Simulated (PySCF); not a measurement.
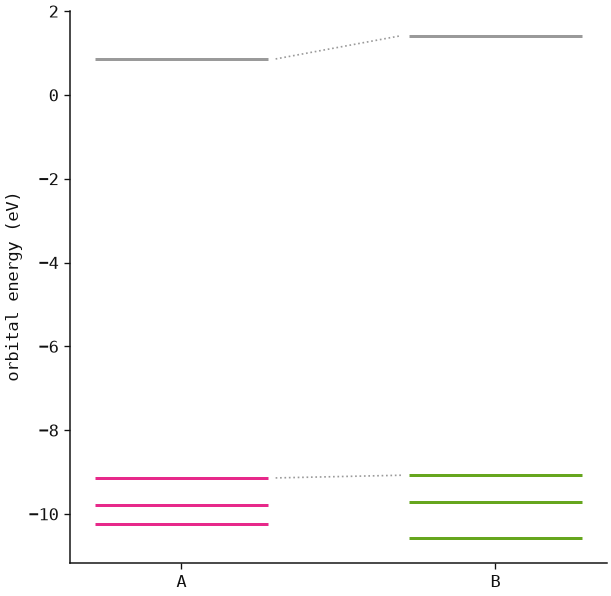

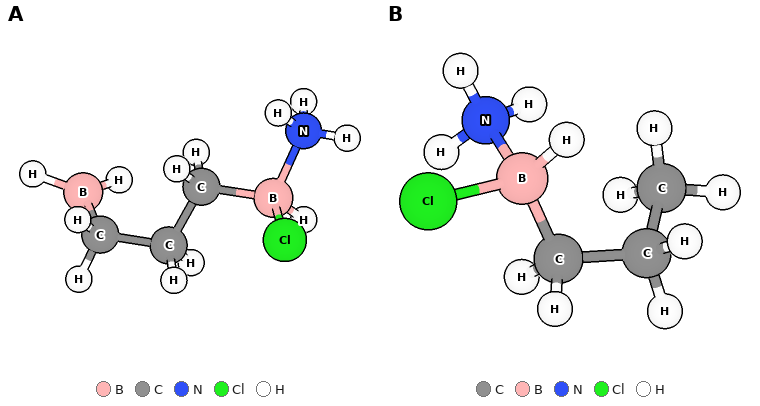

Related molecules: A is C₃H₁₂B₂ClN, SMILES BCCC[B@@H-]([NH3+])Cl; B is C₃H₁₁BClN, SMILES CCC[B@@H-]([NH3+])Cl. Frontier orbital energies, ωB97X-D/def2-SVPD in PySCF 2.14.0, at a GFN2-xTB geometry (no frequency check); drawn are at most three filled levels and, in grey, the LUMO with any level within 0.03 eV of it; dotted lines join the HOMOs and the LUMOs.

Q: What does the change do to the frontier levels?

A: From A to B the HOMO rises by 0.06 eV and the LUMO rises by 0.56 eV, so the separation goes from 10.00 to 10.49 eV.

Limits of at least one run: empty levels above zero depend strongly on the basis; one conformer of a flexible molecule; the tight-binding geometry is rougher than a DFT one and adds to the error.

Time and hardware: of two timed runs behind this (TDDFT wB97X-D/def2-SVPD; inputs of 17 to 19 atoms), the shorter needed 66 s of wall time and the longer 1.7 min, on one thread (processor not recorded).
